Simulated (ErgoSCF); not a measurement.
# SiHSF (SMILES F[Si]S): levels of theory compared

Aim: a comparison of 5 runs (HF/STO-3G, HF/3-21G, HF/def2-SVP, B3LYP/6-31G*, PBE0/def2-SVP) of SiHSF. 

The results are computed with ErgoSCF 3.8.

2 further runs of the same task are left out: 2 that didn't finish.

## (1) Starting point

SiHSF has 4 atoms, charge 0, and is taken as a singlet. As SMILES, `F[Si]S`. Geometry: relaxed at GFN2-xTB.

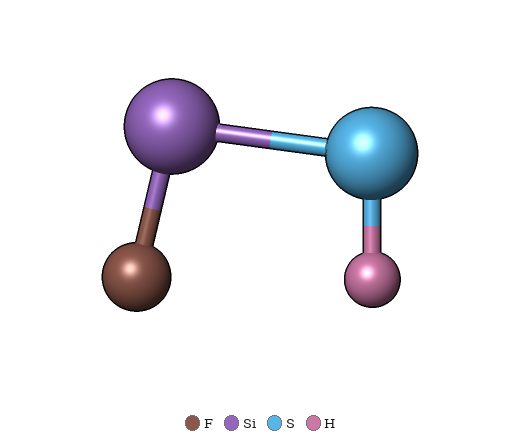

Viewed from a chosen angle; fluorine brown, silicon purple, sulfur blue, hydrogen pink.

## (2) A single-point energy at HF/STO-3G (run 1)

ergo.in reads:

```
set_nthreads("env")
molecule_inline
F     -2.15920107    -0.05034230     1.97542520
Si     0.14394044     1.95577205     1.49683317
S      1.81595122     0.00559359    -1.69572684
H      0.19929052    -1.91102334    -1.77655043
EOF
scf.max_number_of_iterations = 120
tmpdir = "."
scf.use_diagonalization = 1
basis = "STO-3G"
scf.output_mulliken_pop = 1
run "HF"
```

The basis set STO-3G is read from a file made from the Basis Set Exchange's data (not shown).

Command:

```console
$ ergo ergo.in
```

Log:

```text
[...]
INSC SCF_general constructor, number of basis functions: 24
[...]
INSC Energy   1 =       -735.44176668491
[...]
INDE E_LUMO =          0.22254266150
[...]
INSC Energy  12 =       -777.39645884676  ( diff     -0.000000000006594 )
[...]
RESC CONVERGED after  12 iterations.
RESC FINAL ENERGY:       -777.39645884676
[...]
INSC SCF: dipole_moment_x [atomic units] =      -0.17668856
INSC SCF: dipole_moment_y [atomic units] =       0.22571423
INSC SCF: dipole_moment_z [atomic units] =       0.35473893
[...]
```

Wall time 1 s (1 thread of AMD EPYC 9R45 (Zen 5), shared host); peak memory 0.27 GiB.

## (3) A single-point energy at HF/3-21G (run 2)

input.ego reads:

```
set_nthreads("env")
molecule_inline Angstrom
F     -1.142600    -0.026640     1.045350
Si     0.076170     1.034950     0.792090
S      0.960960     0.002960    -0.897340
H      0.105460    -1.011270    -0.940110
EOF
scf.output_mulliken_pop = 1
tmpdir = "."
basis = "3-21G"
scf.max_number_of_iterations = 120
scf.use_diagonalization = 1
run "HF"
```

The basis set 3-21G is read from a file made from the Basis Set Exchange's data (not shown).

Command:

```console
$ ergo input.ego
```

Log:

```text
[...]
INSC SCF_general constructor, number of basis functions: 37
[...]
INSC Energy   1 =       -563.07484678566
[...]
INDE E_LUMO =          0.02021834054
[...]
INSC Energy  18 =       -782.49540656851  ( diff      0.000000000002046 )
[...]
RESC CONVERGED after  18 iterations.
RESC FINAL ENERGY:       -782.49540656851
[...]
INSC SCF: dipole_moment_x [atomic units] =      -0.27879605
INSC SCF: dipole_moment_y [atomic units] =       0.20204911
INSC SCF: dipole_moment_z [atomic units] =       0.43152948
[...]
```

It took 1.6 s on 1 thread of AMD EPYC 9R45 (Zen 5), shared host; peak memory 0.27 GiB.

Run 3 isn't shown in full; the table further down has it.

## (4) A single-point energy at B3LYP/6-31G(d) (spherical functions) (run 4)

ergo.in reads:

```
set_nthreads("env")
XC.radint = 1e-11
scf.output_mulliken_pop = 1
XC.sparse_mode = 0
basis = "6-31G*"
scf.max_number_of_iterations = 120
scf.use_diagonalization = 1
tmpdir = "."
XC.angint = 41
molecule_inline Angstrom
F     -1.142600    -0.026640     1.045350
Si     0.076170     1.034950     0.792090
S      0.960960     0.002960    -0.897340
H      0.105460    -1.011270    -0.940110
EOF
run "B3LYP-G"
```

The basis set 6-31G* is read from a file made from the Basis Set Exchange's data (not shown).

Command:

```console
$ ergo ergo.in
```

Log:

```text
[...]
INDF Weighted mixed functional:
[...]
INSC Energy   1 =       -450.23071113248
[...]
INDE E_LUMO =         -0.08581191387
[...]
INSC Energy  28 =       -788.16976771065  ( diff      0.000000000000455 )
[...]
RESC CONVERGED after  28 iterations.
RESC FINAL ENERGY:       -788.16976771065
[...]
INSC SCF: dipole_moment_x [atomic units] =      -0.13298735
INSC SCF: dipole_moment_y [atomic units] =      -0.00091257
INSC SCF: dipole_moment_z [atomic units] =       0.12510571
[...]
```

Wall time 19 s (1 thread of AMD EPYC 9R45 (Zen 5), shared host); peak memory 0.27 GiB.

## (5) A single-point energy at PBE0/def2-SVP (run 5)

run.inp reads:

```
set_nthreads("env")
molecule_inline Angstrom
F       -1.142600      -0.026640       1.045350
Si       0.076170       1.034950       0.792090
S        0.960960       0.002960      -0.897340
H        0.105460      -1.011270      -0.940110
EOF
scf.max_number_of_iterations = 120
scf.output_mulliken_pop = 1
spin_polarization = 0
tmpdir = "."
XC.angint = 41
XC.radint = 1e-11
XC.sparse_mode = 0
scf.use_diagonalization = 1
basis = "def2-SVP"
run "PBE0"
```

The basis set def2-SVP is read from a file made from the Basis Set Exchange's data (not shown).

Command:

```console
$ ergo run.inp
```

Log:

```text
[...]
INDF Weighted mixed functional:
[...]
INSC Energy   1 =       -434.79958998889
[...]
INDE E_LUMO =         -0.07951022138
[...]
INSC Energy  18 =       -787.52564328689  ( diff      0.000000000001364 )
[...]
RESC CONVERGED after  18 iterations.
RESC FINAL ENERGY:       -787.52564328689
[...]
INSC SCF: dipole_moment_x [atomic units] =      -0.04844036
INSC SCF: dipole_moment_y [atomic units] =      -0.02631001
INSC SCF: dipole_moment_z [atomic units] =       0.02484537
[...]
```

Run time: 11 s. Hardware: 1 thread of AMD EPYC 9R45 (Zen 5), shared host; peak memory 0.27 GiB.

## (6) All runs side by side

| run | level | integration grid | radint | energy (Eh) | dipole moment (D) | wall time |
| --- | --- | --- | --- | --- | --- | --- |
| 1 | HF/STO-3G | – | – | -777.396459 | 1.16 | 1 s |
| 2 | HF/3-21G | – | – | -782.495407 | 1.40 | 1.6 s |
| 3 | HF/def2-SVP | – | – | -786.236490 | 0.30 | 7.8 s |
| 4 | B3LYP/6-31G* (spherical functions) | Turbo | 1e-11 | -788.169768 | 0.46 | 19 s |
| 5 | PBE0/def2-SVP | Turbo | 1e-11 | -787.525643 | 0.15 | 11 s |

## (7) What came out

| quantity | value |
| --- | --- |
| run 5: total energy | -787.52564 Eh |
| run 5: dipole moment | 0.15 D |

**Reading.** The dipole moment (its size) runs from 0.15 D (PBE0/def2-SVP) to 1.40 D (HF/3-21G). The two ends differ in method and basis. Totals of different functionals can't be ranked against each other. In run 1 the basis is minimal, so the values are rough. All runs together took 40 s, the longest 19 s.
